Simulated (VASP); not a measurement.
# A VASP study of CaSb2 (rev-vdW-DF2): structure first, properties next, part 2 of 6

How well does rev-vdW-DF2 reproduce what experiment finds for CaSb2? The cell is relaxed first, and properties follow on it. The start is a computed cell from the Materials Project.

VASP 6.6.1, plane waves and PAW; the level of theory is named at each step.

Still holding for the runs below: The k-mesh is coarse for a metal.

So far. Step 2 (Full relaxation (rev-vdW-DF2)): It ends with a largest force of 0.009 eV/Å and a pressure of -0.02 GPa.

## (3) Second relaxation

Level of this step: rev-vdW-DF2; plane waves and PAW (Ca_sv, Sb) (VASP).

The basis stayed that of the start cell while the cell moved. A rerun from the cell reached resets it; the error of the finite cutoff stays.

The input, INCAR:

```
SYSTEM = CaSb2
PREC = Accurate
ENCUT = 400
EDIFF = 1E-06
NELM = 100
ISMEAR = 0
SIGMA = 0.05
LREAL = .FALSE.
ALGO = Normal
GGA = MK
AGGAC = 0
LUSE_VDW = .TRUE.
PARAM1 = 0.1234
PARAM2 = 0.711357
ZAB_VDW = -1.8867
LASPH = .TRUE.
NBANDS = 26
LORBIT = 11
LWAVE = .FALSE.
LCHARG = .FALSE.
KPAR = 4
IBRION = 2
NSW = 60
ISIF = 3
EDIFFG = -0.01
```

The input, POSCAR:

```
CaSb2
1.0
    4.6133572544      0.0000000000     -0.0372027754
    0.0000000000      4.3505645166      0.0000000000
   -2.0632943175      0.0000000000      8.4712072377
Ca Sb
2 4
Direct
    0.4132581251      0.2500000000      0.2961817888
    0.5867418749      0.7500000000      0.7038182112
    0.7904648629      0.2500000000      0.0189481984
    0.2095351371      0.7500000000      0.9810518016
    0.0497974111      0.2500000000      0.6232891444
    0.9502025889      0.7500000000      0.3767108556
```

The input, KPOINTS:

```
Automatic mesh
0
Gamma
5 5 3
0 0 0
```

PAW data sets: Ca_sv and Sb (PBE family, release 64).

Launch:

```bash
$ mpirun -np 4 vasp_std
```

The program printed:

```text
[banner, memory and clock lines left out]
running    4 mpi-ranks, on    1 nodes
 distrk:  each k-point on    1 cores,    4 groups
 distr:  one band on    1 cores,    1 groups

 POSCAR found type information on POSCAR CaSb
 POSCAR found :  2 types and       6 ions
 [... a notice as in an earlier step ...]

 [... a notice as in an earlier step ...]

 LDA part: xc-table for (Slater+PW92), standard interpolation
 POSCAR, INCAR and KPOINTS ok, starting setup
 FFT: planning ... GRIDC
 FFT: planning ... GRID_SOFT
 FFT: planning ... GRID
 WAVECAR not read
 entering main loop
       N       E                     dE             d eps       ncg     rms          rms(c)
DAV:   1     0.275657062149E+03    0.27566E+03   -0.15002E+04  1272   0.109E+03
DAV:   2     0.715051430540E+01   -0.26851E+03   -0.26497E+03  1382   0.306E+02
DAV:   3    -0.123034920872E+02   -0.19454E+02   -0.19172E+02  2054   0.662E+01
DAV:   4    -0.134696259900E+02   -0.11661E+01   -0.11626E+01  1976   0.143E+01
DAV:   5    -0.135229856618E+02   -0.53360E-01   -0.53349E-01  1896   0.252E+00    0.620E+00
DAV:   6    -0.133883688703E+02    0.13462E+00   -0.30775E-01  1720   0.300E+00    0.383E+00
DAV:   7    -0.133722411975E+02    0.16128E-01   -0.22322E-01  1688   0.286E+00    0.424E-01
DAV:   8    -0.133690939202E+02    0.31473E-02   -0.27597E-02  1574   0.963E-01    0.193E-01
DAV:   9    -0.133692992737E+02   -0.20535E-03   -0.41247E-03  2080   0.297E-01    0.545E-02
DAV:  10    -0.133692950662E+02    0.42075E-05   -0.46827E-04  1672   0.130E-01    0.242E-02
DAV:  11    -0.133693269412E+02   -0.31875E-04   -0.52990E-05  1696   0.449E-02    0.619E-03
DAV:  12    -0.133693276264E+02   -0.68516E-06   -0.36740E-06  1632   0.979E-03
   1 F= -.13369328E+02 E0= -.13368622E+02  d E =-.133693E+02
 curvature:   0.00 expect dE= 0.000E+00 dE for cont linesearch  0.000E+00
 trial: gam= 0.00000 g(F)=  0.146E-04 g(S)=  0.230E-04 ort = 0.000E+00 (trialstep = 0.100E+01)
 search vector abs. value=  0.376E-04
 reached required accuracy - stopping structural energy minimisation
```

It took 36 s on 4 MPI ranks of Intel Xeon 6975P-C (Granite Rapids), shared host; peak memory 2.1 GiB.

OUTCAR, selected parts (step 3):

```text
  LATTYP: Found a simple monoclinic cell.
 ALAT       =     4.6135072562
 B/A-ratio  =     0.9430058901
 C/A-ratio  =     1.8898552494
 COS(beta)  =    -0.2444743718

 Found     24 irreducible k-points:

   dimension x,y,z NGX =    30 NGY =   28 NGZ =   60
   dimension x,y,z NGXF=    60 NGYF=   56 NGZF=  120

   ENCUT  =  400.0 eV  29.40 Ry    5.42 a.u.   7.52  7.09 14.22*2*pi/ulx,y,z

   NELECT =      40.0000    total number of electrons

 E-fermi :   6.4459

 k-point     1 :       0.0000    0.0000    0.0000
  band No.  band energies     occupation
    ...
     15       3.4369      2.00000
     16       4.1551      2.00000
     17       4.1603      2.00000
     18       4.2101      2.00000
     19       5.7743      2.00000
     20       6.7374      0.00000
     21       6.9559      0.00000
     22       7.2819      0.00000
     23       7.7445      0.00000
     24       7.8678      0.00000
    ...

 k-point     2 :       0.2000    0.0000   -0.0000
  band No.  band energies     occupation
    ...
     16       4.0970      2.00000
     17       4.3026      2.00000
     18       4.3613      2.00000
     19       5.4265      2.00000
     20       6.2185      2.00000
     21       6.7920      0.00000
     22       6.8903      0.00000
     23       8.0170      0.00000
     24       8.4206      0.00000
     25       8.6131      0.00000
    ...

Total vdW correction in eV:      7.5960974

  Total       -0.0131861     -0.0513736     -0.0037324      0.0000000      0.0000000      0.0040028
  in kB       -0.1245011     -0.4850614     -0.0352405      0.0000000      0.0000000      0.0377938
  external PRESSURE =      -0.2149344 kB  Pullay stress =       0.0000000 kB

  energy-cutoff  :      400.00
  volume of cell :      169.69
      direct lattice vectors                 reciprocal lattice vectors
     4.613357254  0.000000000 -0.037202775     0.217188472  0.000000000  0.052899631
     0.000000000  4.350564517  0.000000000     0.000000000  0.229855228  0.000000000
    -2.063294318  0.000000000  8.471207238     0.000953821  0.000000000  0.118279247

 POSITION                                       TOTAL-FORCE (eV/Angst)
 -----------------------------------------------------------------------------------
      1.29540      1.08764      2.49364         0.005480     -0.000000      0.007332
      1.25467      3.26292      5.94036        -0.005480      0.000000     -0.007332
      3.60760      1.08764      0.13111         0.002339      0.000000      0.004025
     -1.05754      3.26292      8.30290        -0.002339      0.000000     -0.004025
     -1.05630      1.08764      5.27816        -0.004913      0.000000      0.004638
      3.60636      3.26292      3.15585         0.004913      0.000000     -0.004638
 -----------------------------------------------------------------------------------
    total drift:                                0.000000     -0.000000      0.000000

  FREE ENERGIE OF THE ION-ELECTRON SYSTEM (eV)
  ---------------------------------------------------
  free  energy   TOTEN  =       -13.3693276264 eV

  energy  without entropy=      -13.3679157180  energy(sigma->0) =      -13.36862167

Total vdW correction in eV:      7.5960522

[... 5 parts as in an earlier step ...]

[... 7 further parts left out ...]
```

CONTCAR:

```
CaSb2
   1.00000000000000
     4.6133572544000003    0.0000000000000000   -0.0372027754000000
     0.0000000000000000    4.3505645166000004    0.0000000000000000
    -2.0632943175000000    0.0000000000000000    8.4712072376999998
  Ca              Sb
     2     4
Direct
     0.4132581251000005    0.2500000000000000    0.2961817887999985
     0.5867418748999995    0.7500000000000000    0.7038182112000015
     0.7904648629000022    0.2500000000000000    0.0189481983999968
     0.2095351370999978    0.7500000000000000    0.9810518016000032
     0.0497974111000019    0.2500000000000000    0.6232891443999975
     0.9502025888999981    0.7500000000000000    0.3767108556000025
```

Little changed from the start: no atom moved by 0.005 Å and no cell edge by 0.1 %.

Numbers from this step:

```yaml
pressure: -0.02149 GPa
scf_cycles_over_all_ionic_steps: 12
```

It ends with a largest force of 0.009 eV/Å and a pressure of -0.02 GPa. The volume moved by under 0.01 %: the run met its threshold at the first step.

## (4) Single point with fields (rev-vdW-DF2)

A single point on the relaxed cell gives a clean self-consistent state, with density, ELF and potential written out.

INCAR: that of step 3 with these lines changed.

```diff
@@ -19,7 +19,5 @@
 LWAVE = .FALSE.
-LCHARG = .FALSE.
-KPAR = 4
-IBRION = 2
-NSW = 60
-ISIF = 3
-EDIFFG = -0.01
+LCHARG = .TRUE.
+ISIF = 2
+LELF = .TRUE.
+LVHAR = .TRUE.
```

POSCAR is that of step 3.

KPOINTS is that of step 3.

Launch:

```bash
$ mpirun -np 4 vasp_std
```

The program printed:

```text
[banner, memory and clock lines left out]
running    4 mpi-ranks, on    1 nodes
 distrk:  each k-point on    4 cores,    1 groups
 distr:  one band on    1 cores,    4 groups

 POSCAR found type information on POSCAR CaSb
 POSCAR found :  2 types and       6 ions
 [... a notice as in an earlier step ...]

 [... a notice as in an earlier step ...]

 LDA part: xc-table for (Slater+PW92), standard interpolation
|                                                                             |
|           W    W    AA    RRRRR   N    N  II  N    N   GGGG   !!!           |
|           W    W   A  A   R    R  NN   N  II  NN   N  G    G  !!!           |
|           W    W  A    A  R    R  N N  N  II  N N  N  G       !!!           |
|           W WW W  AAAAAA  RRRRR   N  N N  II  N  N N  G  GGG   !            |
|           WW  WW  A    A  R   R   N   NN  II  N   NN  G    G                |
|           W    W  A    A  R    R  N    N  II  N    N   GGGG   !!!           |
|                                                                             |
|     The number of bands has been changed from the values supplied in        |
|     The orbitals not found in the WAVECAR file will be initialized with     |
|     random numbers, which is usually adequate. For correlated               |
|     calculations, however, you should redo the groundstate calculation.     |
|     I found NBANDS = 26. Now, NBANDS = 28.                                  |
|                                                                             |

 POSCAR, INCAR and KPOINTS ok, starting setup
 FFT: planning ... GRIDC
 FFT: planning ... GRID_SOFT
 FFT: planning ... GRID
 WAVECAR not read
 entering main loop
       N       E                     dE             d eps       ncg     rms          rms(c)
DAV:   1     0.263239174370E+03    0.26324E+03   -0.14807E+04  1376   0.101E+03
DAV:   2     0.603824866553E+01   -0.25720E+03   -0.25246E+03  1496   0.281E+02
DAV:   3    -0.123174077839E+02   -0.18356E+02   -0.18081E+02  2200   0.612E+01
DAV:   4    -0.134720537994E+02   -0.11546E+01   -0.11496E+01  2088   0.132E+01
DAV:   5    -0.135230538460E+02   -0.51000E-01   -0.50989E-01  2016   0.239E+00    0.620E+00
DAV:   6    -0.133883350060E+02    0.13472E+00   -0.28540E-01  1828   0.278E+00    0.384E+00
DAV:   7    -0.133722931055E+02    0.16042E-01   -0.21704E-01  1808   0.267E+00    0.421E-01
DAV:   8    -0.133690792146E+02    0.32139E-02   -0.27223E-02  1724   0.913E-01    0.193E-01
DAV:   9    -0.133692982005E+02   -0.21899E-03   -0.40151E-03  2192   0.279E-01    0.550E-02
DAV:  10    -0.133692953613E+02    0.28391E-05   -0.46588E-04  1816   0.123E-01    0.243E-02
DAV:  11    -0.133693269915E+02   -0.31630E-04   -0.52125E-05  1752   0.420E-02    0.661E-03
DAV:  12    -0.133693276335E+02   -0.64194E-06   -0.38422E-06  1724   0.938E-03
   1 F= -.13369328E+02 E0= -.13368622E+02  d E =-.141192E-02
```

Wall time 16 s (4 MPI ranks); peak memory 1.1 GiB.

OUTCAR, selected parts (step 4):

```text
 Found     24 irreducible k-points:

   k-points           NKPTS =     24   k-points in BZ     NKDIM =     24   number of bands    NBANDS=     28

   NELECT =      40.0000    total number of electrons

 E-fermi :   6.4459

 k-point     2 :       0.2000    0.0000   -0.0000
  band No.  band energies     occupation
    ...
     16       4.0970      2.00000
     17       4.3027      2.00000
     18       4.3613      2.00000
     19       5.4265      2.00000
     20       6.2185      2.00000
     21       6.7920      0.00000
     22       6.8903      0.00000
     23       8.0170      0.00000
     24       8.4206      0.00000
     25       8.6131      0.00000
    ...

 k-point     3 :       0.4000    0.0000    0.0000
  band No.  band energies     occupation
    ...
     17       4.4840      2.00000
     18       4.8328      2.00000
     19       5.3637      2.00000
     20       6.0942      2.00000
     21       6.2285      2.00000
     22       7.0862      0.00000
     23       7.2919      0.00000
     24       7.3467      0.00000
     25       8.9045      0.00000
     26       9.0886      0.00000
    ...

Total vdW correction in eV:      7.5960948

  Total       -0.0131248     -0.0513087     -0.0037019      0.0000000      0.0000000      0.0039807
  in kB       -0.1239219     -0.4844480     -0.0349528      0.0000000      0.0000000      0.0375855
  external PRESSURE =      -0.2144409 kB  Pullay stress =       0.0000000 kB

 POSITION                                       TOTAL-FORCE (eV/Angst)
 -----------------------------------------------------------------------------------
      1.29540      1.08764      2.49364         0.005457     -0.000000      0.007308
      1.25467      3.26292      5.94036        -0.005457     -0.000000     -0.007308
      3.60760      1.08764      0.13111         0.002321     -0.000000      0.004017
     -1.05754      3.26292      8.30290        -0.002321      0.000000     -0.004017
     -1.05630      1.08764      5.27816        -0.004913     -0.000000      0.004631
      3.60636      3.26292      3.15585         0.004913     -0.000000     -0.004631
 -----------------------------------------------------------------------------------
    total drift:                                0.000000     -0.000000      0.000000

  FREE ENERGIE OF THE ION-ELECTRON SYSTEM (eV)
  ---------------------------------------------------
  free  energy   TOTEN  =       -13.3693276335 eV

  energy  without entropy=      -13.3679157184  energy(sigma->0) =      -13.36862168

Total vdW correction in eV:      7.5960467

 total charge
# of ion       s       p       d       tot
------------------------------------------
    1        2.030   5.834   0.290   8.155
    2        2.030   5.834   0.290   8.155
    3        1.199   1.200   0.027   2.426
    4        1.199   1.200   0.027   2.426
    5        1.190   1.242   0.025   2.457
    6        1.190   1.242   0.025   2.457
--------------------------------------------------
tot          8.838  16.553   0.684  26.075

[... 11 parts as in an earlier step ...]

[... 2 further parts left out ...]
```

This step gave:

| Item | Value |
| --- | --- |
| SCF cycles | 12 |
| bands | 28 |
| pressure | -0.02144 GPa |

Valence electrons inside each PAW sphere by angular momentum. Sphere charges, by row:

```tsv
atom	s (e)	p (e)	d (e)	tot (e)
Ca1	2.03	5.834	0.29	8.155
Ca2	2.03	5.834	0.29	8.155
Sb3	1.199	1.2	0.027	2.426
Sb4	1.199	1.2	0.027	2.426
Sb5	1.19	1.242	0.025	2.457
Sb6	1.19	1.242	0.025	2.457
```

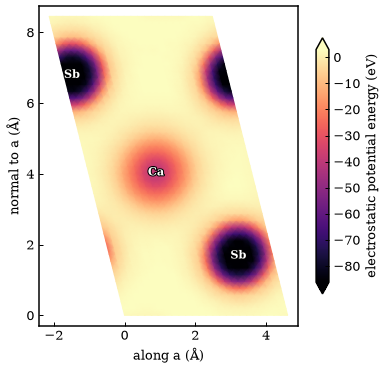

Electrostatic potential energy in the ac plane at fractional y = 0.250, with atoms of Ca and Sb within 0.2 Å of it. With pseudopotentials it is smooth inside the atoms' cores, unlike the true potential. The map starts off the cell's origin, so that atoms lie inside it.

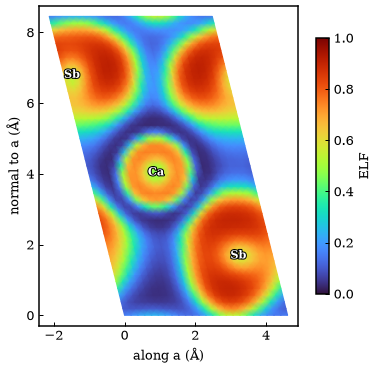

ELF in the ac plane at fractional y = 0.250, with atoms of Ca and Sb within 0.2 Å of it. It is the smooth field of the valence electrons, not physical close to the nuclei. The map starts off the cell's origin, so that atoms lie inside it.

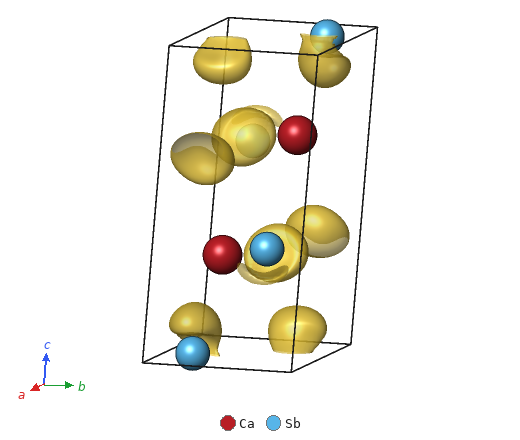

Surface of ELF = 0.83.

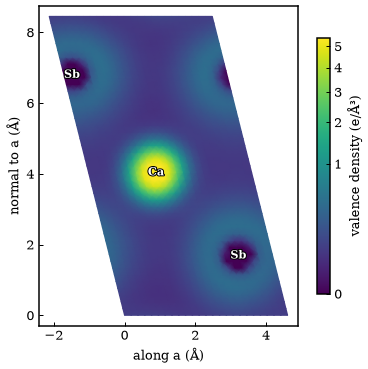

Valence density in the ac plane at fractional y = 0.250, with atoms of Ca and Sb within 0.2 Å of it. It is the smooth field of the valence electrons, not physical close to the nuclei. The map starts off the cell's origin, so that atoms lie inside it. The colour scale is stretched toward low values.

In this run the pressure is -0.02 GPa, small enough to go on.

(Part 2 of 6 ends here.)

[Lines on the potential files, build, host, timing and source positions are cut from VASP's logs without a mark.]

[Logs are printed without paths, hosts, clocks, repeated set-up lines and the standing remarks that a program may print on its own settings, such as how far it seeks lower states.]

[Hosts, paths, dates, database ids (printed as entryN), source tags and the programs' standing remarks are cut or masked in the printed files.]

[A measured line is paired with the nearest computed mode of its activity, which favours agreement.]

[In band tables of VASP the shares of atoms and orbitals are scaled to a sum of 1 inside the atoms' spheres.]
